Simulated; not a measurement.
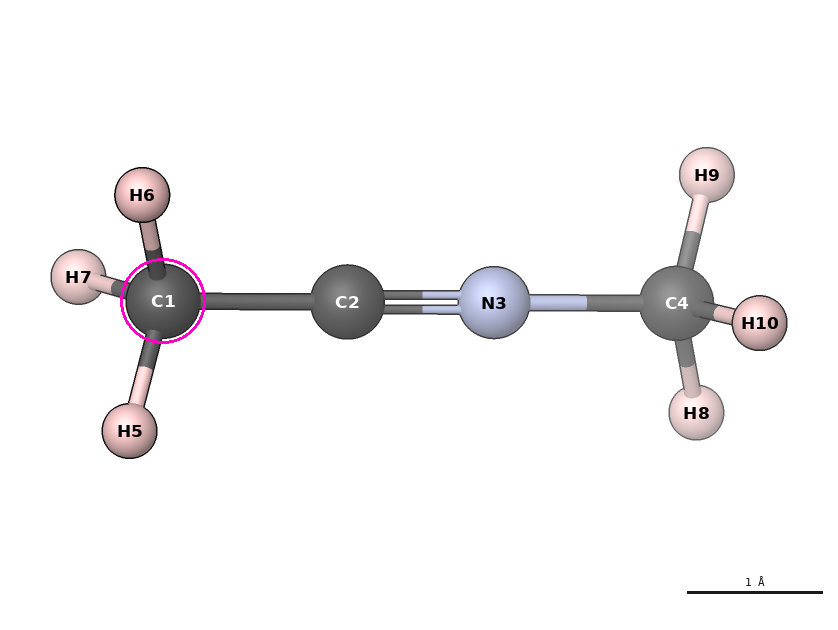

Orthographic view. Depth is shown by fading: the farther an atom, the more it takes the colour of the background. Charge +1, singlet. Computed geometry: PBE0-D4/def2-TZVP optimisation. No frequency run is at hand to confirm it as a minimum.

Name the neighbours of the circled atom.

The circled atom is C1; it is bonded to C2, H5, H6, H7.

What is the shortest path along bonds from the circled atom to H8?

C1–C2–N3–C4–H8, 4 bonds; through space the two are 4.46 Å apart.

Of C4 and H10, which is nearer the viewer?

H10; the bond to C4 points away from the viewer, so it looks shorter than its 1.09 Å.

Run time: a run of the PBE0-D4/def2-TZVP relaxation behind this (10 atoms in its input) took 16 s on 2 threads of Arm Neoverse V2. The host was shared with other jobs. The program was a development build.
